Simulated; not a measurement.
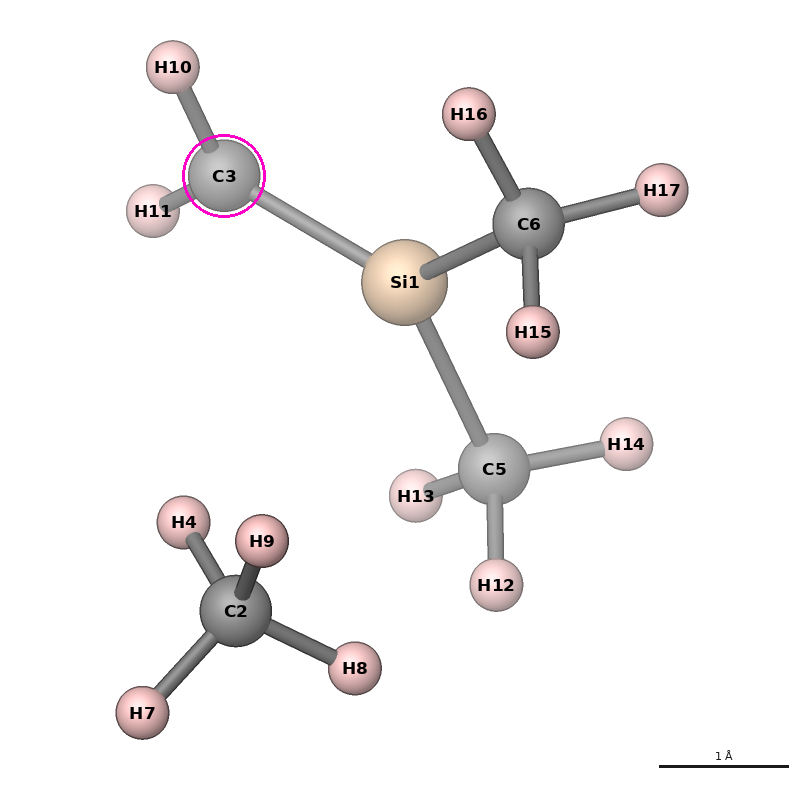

Orthographic view. Atoms fade into the background with distance from the viewer. The computed structure is the end point of a PBE0-D4/def2-TZVP optimisation.

### Name the neighbours of the circled atom.

The circled atom is C3; it is bonded to Si1, H10, H11.

### What is the shortest path along bonds from the circled atom to H16?

C3–Si1–C6–H16, 3 bonds; through space the two are 3.19 Å apart.

### Which atom is nearest the viewer?

H9, 2.7 Å in front of the mean position.

### Of C6 and H15, which is nearer the viewer?

H15; the bond to C6 points away from the viewer, so it looks shorter than its 1.09 Å.

The PBE0-D4/def2-TZVP run behind this (17 atoms in its input) took 55 s of wall time on 8 threads of Intel Xeon 6975P-C. The host was shared, and the program was a development build.
